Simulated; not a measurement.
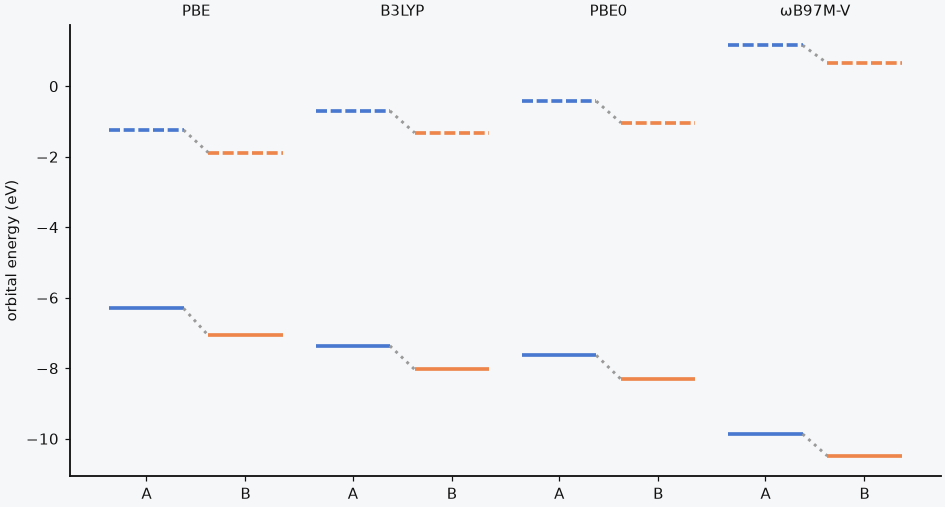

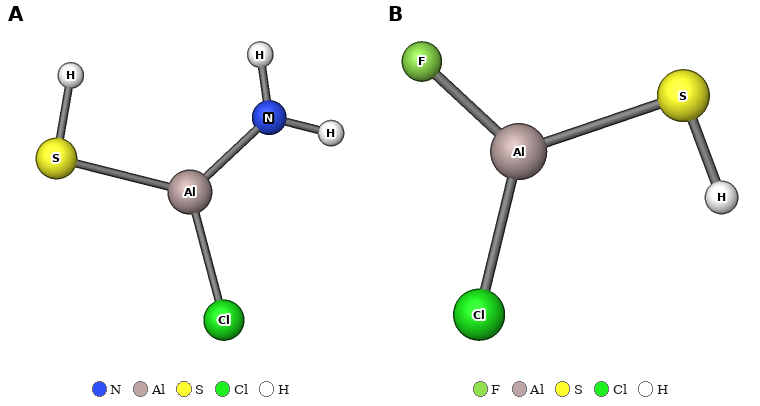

One change: A, AlNH₃SCl (SMILES [NH2][Al]([SH])[Cl]), becomes B, AlHSClF (SMILES [F][Al]([SH])[Cl]). NH₂ on Al is replaced by F. HOMO (solid) and LUMO (dashed) computed in def2-TZVPP at PBE0-D4/def2-TZVP geometries, both minima by their frequencies, gas phase. Empty levels above zero depend strongly on the basis.

What does the change do to HOMO and LUMO?

Answer. PBE: the HOMO falls by 0.77 eV, the LUMO falls by 0.64 eV, and the separation goes from 5.06 to 5.19 eV. B3LYP: the HOMO falls by 0.67 eV, the LUMO falls by 0.62 eV, and the separation goes from 6.66 to 6.71 eV. PBE0: the HOMO falls by 0.68 eV, the LUMO falls by 0.62 eV, and the separation goes from 7.21 to 7.27 eV. ωB97M-V: the HOMO falls by 0.62 eV, the LUMO falls by 0.51 eV, and the separation goes from 11.03 to 11.14 eV.

Do the functionals agree on the effect?

Answer. They agree on the direction for both levels; the HOMO shift lies between −0.77 and −0.62 eV and the LUMO shift between −0.64 and −0.51 eV, while the separations themselves differ by up to 6.0 eV between functionals.
